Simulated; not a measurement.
# TeWSe (2H monolayer (Janus)): the gap up the ladder of methods, part 2 of 2

Which level of theory is worth its cost for the gap of TeWSe (2H monolayer (Janus))?

Density functionals, hybrids and G0W0, plane waves, PAW. Known limits of the many-body steps: not at the basis limit; coarse mesh for a sheet; no spin-orbit coupling.

So far. Step 5 (HSE06 on the 6×6×1 mesh): The gap stands +0.46 eV against PBEsol. Step 6 (PBE0 on the 6×6×1 mesh): The gap stands +1.12 eV against PBEsol, and the conduction bottom moves to (0.333, 0.333, 0.000).

In doubt: masses and optical values from hybrid runs of this build are listed as unsure (step 8), which bears on the screening that GW takes from such a start.

**7. G0W0@PBEsol, 6×6×1 mesh, 579 empty bands, screening to 90 eV, PAW set soft_1 files**

G0W0 replaces the xc potential by the self-energy, built once from these orbitals. Only a window of levels is corrected, while the sums run over the empty bands that the input names. This step takes PAW set soft_1 files.

This step: G0W0 on PBEsol, plane waves, PAW; PAW set soft_1.

Input file input.yaml:

```yaml
crystal:
  lattice:
    - [3.3814410947, 0.0, 0.0]
    - [-1.6907205473, 2.9284138894, 0.0]
    - [0.0, 0.0, 30.2]
  atoms:
    - { symbol: W, position: [0.3333333333, 0.6666666667, 0.5041438532] }
    - { symbol: Se, position: [0.6666666667, 0.3333333333, 0.5577226774] }
    - { symbol: Te, position: [0.6666666667, 0.3333333333, 0.4422773226] }
  periodic: [true, true, false]
kpoints:
  mp_grid: { grid: [6, 6, 1] }
hamiltonian:
  xc: pbesol
  pseudopotentials: { kind: paw, paw: { folder: soft_1 }, xc_functional: pbe }
scf:
  occupations: { method: fixed }
  convergence: { dr2_threshold: 1.0e-10 }
gw:
  n_empty_bands: 579
  ecut_chi: 90.0
  qp_bands: [v2, c2]
  qp_kpoints: band_edges
  screening: { model: contour_deformation }
```

Launch:

```bash
dft run input.yaml --threads 4 --pin off --max-ram 17510MiB --backend cpu --events-out ev --progress --plain --runs-dir out
```

Numbers of over 12 decimals in the logs are rounded to 6 here.

Log:

```text
[...]
Crystal: 3 atoms, lattice volume = 299.048 Å³
Basis set: ecut = 420 eV, 5885 PW (Γ)
Bands: 28, of which v1, the nominal top of the filled ones, is band 23 counted from 1 (22 counted from 0)
Symmetry: 6 space group operations
[...]
k-points: 7 of 36 (time reversal used)
[...]
1    25     -2.3688   -13.2853    -3.9217   -17.7383  0.7322    -1.8267    -1.8376  root
[...]
6    22     -7.0495   -18.7288     2.0128   -16.3332  0.7034    -7.4386    -7.4324  root
     6    23     -4.9936   -17.8101     0.2609   -17.4140  0.7223    -5.1292    -5.1288  root
     6    24     -3.4969   -15.1852    -3.7498   -19.4602  0.7158    -2.9628    -2.9717  root
     6    25     -2.5594   -12.7463    -3.8578   -17.0973  0.7293    -2.0575    -2.0664  root
[key lines of the parts left out:]
SCF converged after 14 iterations
Free energy (F): -22584.274535 eV
Fermi energy:    -4.993589 eV
```

Wall time 8.9 min (4 threads of Arm Neoverse V1, shared host); peak memory 6.1 GiB; 35 min of CPU time.

This step gave:

```yaml
bands_summed: 602
plane_waves_in_the_screening_matrix: 605
g0w0_gap_on_the_mesh: 2.087 eV
k_of_the_valence_top: 0.3333, 0.3333, 0
k_of_the_conduction_bottom: 0.1667, 0.1667, 0
starting_gap_on_the_mesh: 1.497 eV
least_direct_g0w0_gap_on_the_computed_points: 2.157 eV
```

The gap on the mesh goes from 1.50 eV to 2.09 eV, a correction of +0.59 eV, though a band edge has moved to another state.

**8. G0W0@HSE06, 6×6×1 mesh, 269 empty bands, screening to 54 eV, PAW set soft_1 files**

One-shot GW remembers its start. Another functional's orbitals and levels show by how much. Bands and cutoff are not those of the step before, so part of the change comes from them.

This step: G0W0 on HSE06, plane waves, PAW; PAW set soft_1.

input.yaml, the sections that differ from step 7:

```yaml
hamiltonian:
  xc: hse06
  pseudopotentials: { kind: paw, paw: { folder: soft_1 } }
scf:
  occupations: { method: fixed }
gw:
  n_empty_bands: 269
  ecut_chi: 54.0
  qp_bands: [v2, c2]
  qp_kpoints: band_edges
  screening: { model: contour_deformation }
# crystal, kpoints: as in step 7
```

Log:

```text
[...]
Crystal: 3 atoms, lattice volume = 299.048 Å³
Basis set: ecut = 420 eV, 5885 PW (Γ)
Bands: 28, of which v1, the nominal top of the filled ones, is band 23 counted from 1 (22 counted from 0)
Symmetry: 6 space group operations
[...]
k-points: 7 of 36 (time reversal used)
[...]
1    24     -2.5423   -12.0618    -3.2367   -15.7564  0.7653    -2.0791    -2.0844  root
     1    25     -2.0185   -12.9511    -3.5099   -16.9801  0.7657    -1.4926    -1.4995  root
[...]
6    22     -7.6902   -18.6282     2.1048   -16.7062  0.7408    -7.5083    -7.5074  root
     6    23     -5.2641   -17.7123     0.4688   -17.3775  0.7569    -5.1304    -5.1301  root
     6    24     -3.2998   -15.0336    -3.3131   -18.9143  0.7517    -2.7251    -2.7322  root
     6    25     -2.2554   -12.4292    -3.4724   -16.3675  0.7629    -1.7841    -1.7895  root
[key lines of the parts left out:]
Free energy (F): -22842.731391 eV
Fermi energy:    -5.264149 eV
```

Elapsed: 5.5 min, on 4 threads; peak memory 6.4 GiB.

Numbers from this step:

* bands summed: 292
* plane waves in the screening matrix: 241
* G0W0 gap on the mesh: 2.342 eV
* k of the valence top: 0.3333, 0.3333, 0
* k of the conduction bottom: 0.1667, 0.1667, 0
* starting gap on the mesh: 1.964 eV
* least direct G0W0 gap on the computed points: 2.398 eV

Against the run with 6×6×1 mesh, 579 empty bands, screening to 90 eV, PAW set soft_1 files on PBEsol, the gap moves by +0.26 eV, while the start moved by +0.47 eV.

**9. The ladder**

Times are wall times on 4 threads of Arm Neoverse V1, shared host, good to a factor of about two. G0W0 rows are gaps on the mesh, lowered by the amount that the mesh misses the start's edges, a rough step that assumes the same correction there, and left as they are where G0W0 moved an edge. Each GW time includes its own self-consistent start, and the row with a band path holds that path's cost.

```tsv
level	mesh	empty bands, cutoff	gap (eV)	least direct gap (eV)	time
PBEsol	6×6×1	-	1.50	1.50	5.3 s
PBEsol+SOC	9×9×1	-	1.16	1.21	43 s
r2SCAN	9×9×1	-	1.61	1.61	9.9 s
HSE06	6×6×1	-	1.96	1.96	80 s
PBE0	6×6×1	-	2.62	2.62	78 s
G0W0@PBEsol	6×6×1	579, 90 eV	2.09	-	8.9 min
G0W0@HSE06	6×6×1	269, 54 eV	2.34	-	5.5 min
```

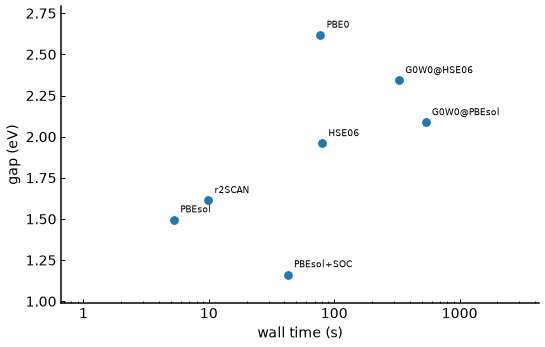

Gap against wall time for each level.

**10. What came out**

```json
{
 "PBEsol": "1.50 eV",
 "PBEsol+SOC": "1.16 eV",
 "r2SCAN": "1.61 eV",
 "HSE06": "1.96 eV",
 "PBE0": "2.62 eV",
 "G0W0@PBEsol": "2.09 eV (602 bands)",
 "G0W0@HSE06": "2.34 eV (292 bands)",
 "how G0W0 is read": "gap on the mesh, lowered by the amount that the mesh misses the start's edges, a rough step that assumes the same correction there",
 "known limits": "not at the basis limit; coarse mesh for a sheet; no spin-orbit coupling"
}
```

The lowest rung within 0.25 eV of G0W0@PBEsol is HSE06 (1.96 eV), though that yardstick moves with the start of G0W0. Of the functionals, HSE06 lies nearest G0W0@PBEsol (−0.13 eV), at 0.15 times its time. The G0W0 values span 0.26 eV over their starting points, which themselves span 0.47 eV; the highest and lowest are at different counts of bands, so the spread is not like for like. PBE0 lies 0.66 eV above HSE06, from the long-range exchange that HSE06 screens away. Spin-orbit coupling changes the PBEsol gap by −0.33 eV; only rows marked SOC hold it. G0W0 puts an edge on another state, which the coupling can shift by another amount. The G0W0 rows differ in bands and cutoff, so their differences hold a basis part of either sign. Bands and cutoff are finite, so the gap is not at the basis limit. The miss can reach some tenths of an eV and take either sign; the mesh is an error of its own. The mesh in the plane is coarse for a sheet; gap and any exciton binding can still move on denser ones.

[Paths, hosts, dates, memory and timing lines, banners, echoed tables and standing remarks are left out of the program output.]

[Logs are printed without paths, hosts, clocks, repeated set-up lines and the standing remarks that a program may print on its own settings, such as how far it seeks lower states.]

[Runs of the session that timed out or met a known fault of the program may be left out.]

[Cells called generated may have been cut or substituted from an entry of the Crystallography Open Database or the Materials Project.]

[Hosts, paths, dates, database ids (printed as entryN), source tags and the programs' standing remarks are cut or masked in the printed files.]
